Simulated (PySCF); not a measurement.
**Two runs on C$_{2}$H$_{6}$N$_{2}$Si$_{2}$**

System: C$_{2}$H$_{6}$N$_{2}$Si$_{2}$.
Method of run 1: TDDFT PBE0/def2-SVPD, vertical, gas phase, core orbitals frozen in the response (PySCF 2.14.0).

The geometry comes from this level: PBE0-D3(BJ)/def2-SVP. Text and figures count atoms from 1; the logs count them from 0 in places.

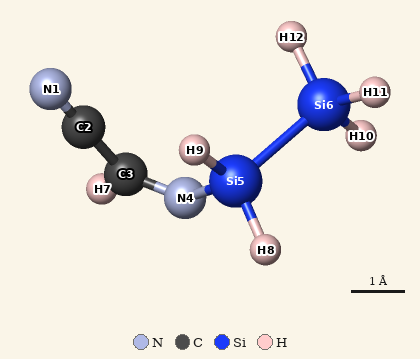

Fig. 1: The input geometry (ball-and-stick view, seen at a tilt; atoms are numbered from 1 in the order of the input). Bond lengths as drawn: C–C 1.45 Å, C–H 1.10 Å, C–N 1.16 to 1.26 Å, H–Si 1.49 to 1.50 Å, N–Si 1.77 Å and Si–Si 2.35 Å.

### Input, run 1
```
{"job": {"kind": "uv", "xc": "PBE0", "basis": "def2-SVPD", "ip": true}, "charge": 0, "multiplicity": 1}
N      2.140119     1.460468    -1.784361
C      1.953602     0.845729    -0.819751
C      1.697719     0.075459     0.387693
N      0.749189    -0.746100     0.538094
Si    -0.550801    -1.191116    -0.571765
Si    -2.445674    -0.080154     0.252614
H      2.416258     0.265700     1.205205
H     -0.702027    -2.669830    -0.468940
H     -0.272578    -0.811273    -1.994359
H     -2.642594    -0.419315     1.693410
H     -3.650813    -0.494949    -0.528353
H     -2.247801     1.394342     0.110309
```

The first line tells a small driver script what to run in PySCF; the rest is the geometry in Å.

Launched with:
```bash
OMP_NUM_THREADS=1 python <driver script> task.json out
```

Hardware: 1 CPU thread, shared host.

### Output (run 1)
```
coarse grid: 11264 points
cycle   1  E = -767.3370003126  dE =  3.930e-01  |g| = 4.834e-01  |ddm| = 4.473e+00
cycle   2  E = -767.1282045808  dE =  2.088e-01  |g| = 1.094e+00  |ddm| = 1.843e+00
cycle   3  E = -767.3933263185  dE = -2.651e-01  |g| = 7.735e-02  |ddm| = 1.172e+00
cycle   4  E = -767.3934948763  dE = -1.686e-04  |g| = 7.354e-02  |ddm| = 1.959e-01
cycle   5  E = -767.3946656253  dE = -1.171e-03  |g| = 1.686e-02  |ddm| = 1.054e-01
cycle   6  E = -767.3947477102  dE = -8.208e-05  |g| = 1.663e-03  |ddm| = 2.764e-02
cycle   7  E = -767.3947486224  dE = -9.122e-07  |g| = 6.502e-04  |ddm| = 4.230e-03
final grid: 100488 points
cycle   8  E = -767.4867622962  dE = -1.113e-05  |g| = 4.282e-03  |ddm| = 4.768e-02
cycle   9  E = -767.4867590688  dE =  3.227e-06  |g| = 5.765e-03  |ddm| = 1.680e-02
cycle  10  E = -767.4867665886  dE = -7.520e-06  |g| = 1.364e-03  |ddm| = 1.009e-02
cycle  11  E = -767.4867670358  dE = -4.472e-07  |g| = 2.060e-04  |ddm| = 1.699e-03
cycle  12  E = -767.4867670449  dE = -9.074e-09  |g| = 8.411e-05  |ddm| = 3.167e-04
cycle  13  E = -767.4867670459  dE = -1.020e-09  |g| = 5.535e-05  |ddm| = 1.433e-04
cycle  14  E = -767.4867670466  dE = -7.035e-10  |g| = 7.628e-06  |ddm| = 6.254e-05
converged SCF energy = -767.4867670466

Static polarisability (au): isotropic 95.649, principal 81.148 85.566 120.232

Singlet excitations
state   eV       nm        f      main configurations
  1   3.5957    344.8   0.00097   H->L 0.98
  2   5.0195    247.0   0.19294   H-1->L 0.97
  3   5.8295    212.7   0.00496   H-5->L 0.65, H-2->L 0.16, H-4->L 0.12
  4   6.1519    201.5   0.04055   H-2->L 0.73
  5   6.2936    197.0   0.03161   H->L+1 0.73, H-3->L 0.19
  6   6.5153    190.3   0.04874   H-3->L 0.64, H->L+1 0.19
  7   6.6889    185.4   0.01013   H-4->L 0.72, H-5->L 0.19
  8   6.7777    182.9   0.02616   H-1->L+1 0.78, H-6->L 0.11
  9   6.8731    180.4   0.00629   H-6->L 0.73, H-1->L+1 0.12
 10   7.0834    175.0   0.00393   H-7->L 0.87, H->L+2 0.09

Triplet excitations (Tamm-Dancoff, eV): 2.9460 3.7897 5.0651 5.4507
Vertical ionisation energy (delta-SCF) = 9.9324 eV
Vertical electron affinity (delta-SCF) = 0.7813 eV
```

Run 2 used a changed input.

### The two runs side by side

```csv
quantity,run 1,run 2
outcome,converged,converged
total energy (hartree),−767.486767,−767.756016
HOMO (eV),−8.12,−7.90
LUMO (eV),−2.61,−2.29
dipole moment (D),2.07,1.91
lowest excitation (eV),3.60,3.67
SCF iterations,14,14
strongest computed line (eV),5.02,5.25
basis functions,176,104
wall time (shared host),99 s,12 s
```

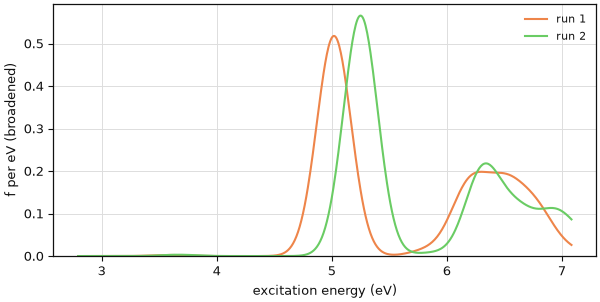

Fig. 2: Absorption of the two runs from their computed states, each broadened by a Gaussian of 0.35 eV full width; the range ends where the shorter list of states ends.

Which change of the input explains these differences?

The change (lines with − go, lines with + come):
```diff
-"basis": "def2-SVPD"
-"ip": true
+"basis": "6-31G*"
```

The total energy of run 2 is 169.0 kcal/mol lower, which measures the change of settings and not a stability. The HOMO goes from −8.12 to −7.90 eV. The LUMO goes from −2.61 to −2.29 eV. The dipole moment goes from 2.07 to 1.91 D. The lowest excitation goes from 3.60 to 3.67 eV. The strongest computed line goes from 5.02 to 5.25 eV (the strongest in each run, whichever transition that is). Diffuse functions give room to the loosely bound empty orbitals, which lowers the LUMO. The number of SCF iterations is the same. The basis functions go from 176 to 104.

### Output (run 2)
```
coarse grid: 11264 points
cycle   1  E = -767.7619080652  dE =  4.398e-01  |g| = 4.881e-01  |ddm| = 3.462e+00
cycle   2  E = -767.5517202399  dE =  2.102e-01  |g| = 1.097e+00  |ddm| = 1.309e+00
cycle   3  E = -767.8193129985  dE = -2.676e-01  |g| = 7.840e-02  |ddm| = 8.749e-01
cycle   4  E = -767.8196455265  dE = -3.325e-04  |g| = 7.093e-02  |ddm| = 1.163e-01
cycle   5  E = -767.8207397651  dE = -1.094e-03  |g| = 1.689e-02  |ddm| = 6.690e-02
cycle   6  E = -767.8208211768  dE = -8.141e-05  |g| = 1.727e-03  |ddm| = 2.157e-02
cycle   7  E = -767.8208220093  dE = -8.325e-07  |g| = 7.477e-04  |ddm| = 2.693e-03
final grid: 100488 points
cycle   8  E = -767.7560103428  dE = -1.388e-05  |g| = 4.655e-03  |ddm| = 1.493e-02
cycle   9  E = -767.7560081887  dE =  2.154e-06  |g| = 5.668e-03  |ddm| = 1.052e-02
cycle  10  E = -767.7560157615  dE = -7.573e-06  |g| = 1.372e-03  |ddm| = 5.940e-03
cycle  11  E = -767.7560162224  dE = -4.609e-07  |g| = 2.427e-04  |ddm| = 1.412e-03
cycle  12  E = -767.7560162357  dE = -1.329e-08  |g| = 6.053e-05  |ddm| = 2.319e-04
cycle  13  E = -767.7560162359  dE = -1.937e-10  |g| = 5.652e-05  |ddm| = 7.756e-05
cycle  14  E = -767.7560162366  dE = -7.196e-10  |g| = 6.957e-06  |ddm| = 4.585e-05
converged SCF energy = -767.7560162366

Static polarisability (au): isotropic 79.822, principal 64.871 70.687 103.909

Singlet excitations
state   eV       nm        f      main configurations
  1   3.6700    337.8   0.00117   H->L 0.99
  2   5.2504    236.1   0.21077   H-1->L 0.97
  3   5.8605    211.6   0.00264   H-4->L 0.60, H-3->L 0.18, H-5->L 0.10
  4   6.2972    196.9   0.06484   H->L+1 0.61, H-2->L 0.29
  5   6.4354    192.7   0.01809   H-2->L 0.39, H->L+1 0.23, H-3->L 0.15
  6   6.6374    186.8   0.03157   H-3->L 0.55, H->L+1 0.12, H-2->L 0.11
  7   6.9135    179.3   0.02153   H-1->L+1 0.79, H-5->L 0.09
  8   6.9850    177.5   0.01332   H-5->L 0.76, H-4->L 0.11, H-1->L+1 0.09
  9   7.1089    174.4   0.00539   H-6->L 0.73, H-7->L 0.20
 10   7.2331    171.4   0.00757   H-7->L 0.77, H-6->L 0.17

Triplet excitations (Tamm-Dancoff, eV): 2.9988 3.8529 5.2239 5.4717
```

Hardware for the timed runs behind this: one thread of Arm Neoverse V1. The machines were shared with other jobs.
